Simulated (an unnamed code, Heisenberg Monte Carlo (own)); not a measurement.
## From J_ij to an ordering temperature, by hand: 1 ML Ni on Au(111), fcc site, 3 substrate layers

Given the computed couplings of 1 ML Ni on Au(111), fcc site, 3 substrate layers, work out by hand what they imply, and check the program's own numbers.

Method: LDA; plane-wave spin-polarised DFT, collinear, PAW, exchange couplings from one run's states; PAW set soft_1, in the unnamed code.

In doubt: couplings from runs with rigid moments are approximate, which bears on exchange couplings and what follows from them.

## (1) The structure

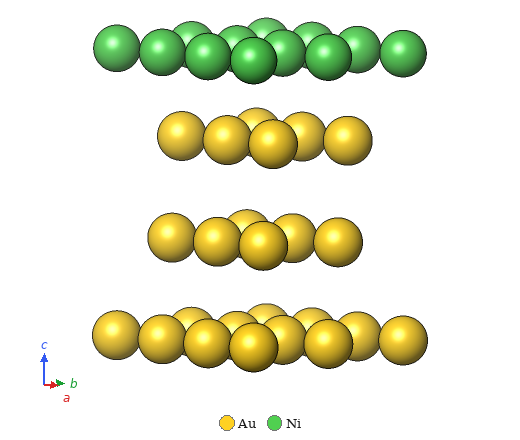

Start, viewed from the side, with the c axis up; gold yellow, nickel green. 3×2×1 cells are drawn. Some periodic images of atoms are drawn too.

The cell holds 4 atoms: 3 Au and 1 Ni. Its edges and angles: a = 2.878 Å, b = 2.878 Å, c = 20.801 Å, α = 90.0°, β = 90.0°, γ = 120.0°. pseudomorphic film on a typed substrate lattice, hard-sphere layer spacings, unrelaxed, 14 A of vacuum. Vacuum lies along c.

## (2) What the run gave

input.yaml reads:

```yaml
crystal:
  lattice:
    - [2.877925, 0.0, 0.0]
    - [-1.438962, 2.492356, 0.0]
    - [0.0, 0.0, 20.801065]
  atoms:
    - { symbol: Au, position: [0.0, 0.0, 0.336521] }
    - { symbol: Au, position: [0.666667, 0.333333, 0.449487] }
    - { symbol: Au, position: [0.333333, 0.666667, 0.562453] }
    - { symbol: Ni, position: [0.0, 0.0, 0.663479], spin: 0.6 }
magnetization:
  spin_polarized: true
kpoints:
  mp_grid: { grid: [16, 16, 1] }
  band_path:
    path:
      - [0.0, 0.0, 0.0]
      - [0.5000000338, 7.08e-08, 0.0]
      - [0.3333333558, 0.3333333816, 0.0]
      - [0.0, 0.0, 0.0]
    npoints: 11
hamiltonian:
  xc: lda
  pseudopotentials: { kind: paw, paw: { folder: soft_1 }, xc_functional: pbe }
scf:
  occupations: { method: fermi_dirac, width: 0.15 }
  lower_state_search: "off"
output:
  write_bands: true
  eigenstates:
    nscf_kmesh: { grid: [24, 24, 1] }
    top_band: c57
    exchange_couplings: { magnetic: [{ species: Ni }] }
checkpoint:
  read: ground.run
```

Started as:

```sh
> dft run input.yaml --threads 4 --pin off --max-ram 8192MiB --backend cpu --events-out ev --progress --plain --runs-dir out
```

Numbers of over 12 decimals in the logs are rounded to 6 here.

The program printed:

```text
[...]
k-point 0 ↑: bands = [... 34 lower, 3.3090, 3.7849, 3.7849, 4.2654, 4.3703, 4.3703, 5.5823, 9.9317, ... 5 higher]
  k-point 1 ↑: bands = [... 34 lower, 3.3666, 3.7736, 3.8094, 4.2349, 4.3704, 4.5413, 5.8921, 9.9989, ... 5 higher]
  k-point 2 ↑: bands = [... 34 lower, 3.4526, 3.7773, 3.8809, 4.0933, 4.3702, 5.0256, 6.6174, 10.1983, ... 5 higher]
  k-point 29 ↓: bands = [... 34 lower, 4.4816, 4.8654, 7.2708, 8.0689, 8.3778, 9.0002, 9.6713, 10.1764, ... 5 higher]
[key lines of the parts left out:]
SCF converged after 3 iterations
Magnetization: 0.5906 μB (37.7953 up, 37.2047 down)
Free energy (F): -44370.397816 eV
Fermi energy:    5.053581 eV
```

Run time: 7.6 min. Hardware: 4 threads of Arm Neoverse V1, shared host; peak memory 2.6 GiB.

This run about the ferromagnetic state, at constrained moments, gave the couplings below. The convention is E = −Σ J_ij e_i·e_j over ordered pairs of unit vectors, so every pair counts twice and J > 0 favours parallel moments. The Ni atoms that carry the moments see the same couplings, so one of them stands for all; s is +1 for neighbours whose moment is parallel in this state and −1 for opposed ones.

```tsv
distance (Å)	neighbours z	s	J (meV)
2.88	6	+1	2.62
4.98	6	+1	0.274
5.76	6	+1	-0.00779
7.61	12	+1	0.0116
8.63	6	+1	-0.091
```

Shells beyond 8.63 Å are left out: from this cut on the running sum stays, over the next shells, within 2.5 % of the sum out to 10.0 Å, so closeness to the program's value is partly built in; the exercise shows the formula.

## (3) Mean-field temperature

Replace the neighbours of one spin by their thermal mean, ⟨e_j⟩ = s_j m ẑ. Since each pair enters the energy twice, the spin feels E = −h e_z with h = 2 J₀ m and J₀ = Σ z s J. A classical unit vector in this field has m = L(h/k_BT), and the Langevin function starts as L(x) ≈ x/3. A solution with m ≠ 0 first appears where 2 J₀/(3 k_BT) = 1.

| distance (Å) | z × s × J | term (meV) | running J₀ (meV) | 2 J₀/3k_B (K) |
| --- | --- | --- | --- | --- |
| 2.88 | 6 × (+1) × (2.62) | 15.7 | 15.7 | 122 |
| 4.98 | 6 × (+1) × (0.274) | 1.64 | 17.4 | 134 |
| 5.76 | 6 × (+1) × (-0.00779) | -0.0467 | 17.3 | 134 |
| 7.61 | 12 × (+1) × (0.0116) | 0.139 | 17.5 | 135 |
| 8.63 | 6 × (+1) × (-0.091) | -0.546 | 16.9 | 131 |

With k_B = 0.08617 meV/K: T = 2 × 16.91 / (3 × 0.08617) = 131 K. The program, summing all shells, gives 130 K.

## (4) A magnon energy

A small precession e_i ∝ exp(iq·R_i) about the ferromagnet obeys ħω(q) = (2g/μ)[J(0) − J(q)], without damping, with g = 2, μ = 0.5859 the moment in Bohr magnetons that a rotation carries, and J(q) = Σ J cos(q·R). At the point K, q = (0.333, 0.333, 0.000) in fractions of the reciprocal vectors:

| distance (Å) | z | Σ cos(q·R) | (z − Σ cos) × J (meV) |
| --- | --- | --- | --- |
| 2.88 | 6 | -3.00 | 23.6 |
| 4.98 | 6 | 6.00 | 2.2e-7 |
| 5.76 | 6 | -3.00 | -0.0701 |
| 7.61 | 12 | -6.00 | 0.209 |
| 8.63 | 6 | 6.00 | -2.2e-7 |

The sum is 23.7 meV, so ħω = 4 × 23.72 / 0.5859 = 162 meV. The program's branch has 160 meV there.

## (5) Outcome

| Property | Result |
| --- | --- |
| J₀ from the table | 16.9 meV |
| mean-field temperature by hand | 131 K |
| mean-field temperature of the program | 130 K |
| magnon at K, by hand and by the program | 162 and 160 meV |

What this shows: The table gives J₀ = 16.9 meV and a mean-field temperature of 131 K, 0.67 % from the program's value. Summed by distance, the neighbours at 2.88 Å support the order most, with 15.7 meV.

What this leaves open: Isotropic couplings in fewer than three dimensions give no order above 0 K, so the mean-field number is a scale of the couplings and no transition. In sibling runs with other settings (the kind of rotation and strain; 3 of 6 at rigid moments) the mean-field temperature, where this order stays the lowest by its couplings, runs from 106 to 131 K. This exercise is set only for crystals whose listed pairs give the program's mean-field value within 4 %, so that agreement is no test of the method. Temperatures are for classical spins of fixed length. Moments collapsed or turned in other starts, so a Heisenberg model is a rough guide here. The program's own search for lower states was off in the run that this rests on.

[Logs and program files are shortened in this print: banners, set-up blocks, solver, clock and traceback lines can be left out without a mark of their own.]

[Logs are printed without paths, hosts, clocks, repeated set-up lines and the standing remarks that a program may print on its own settings, such as how far it seeks lower states.]

[Hosts, paths, dates, database ids (printed as entryN), source tags and the programs' standing remarks are cut or masked in the printed files.]

[Where a cell is said to come from a database of computed structures, the database is the Materials Project.]
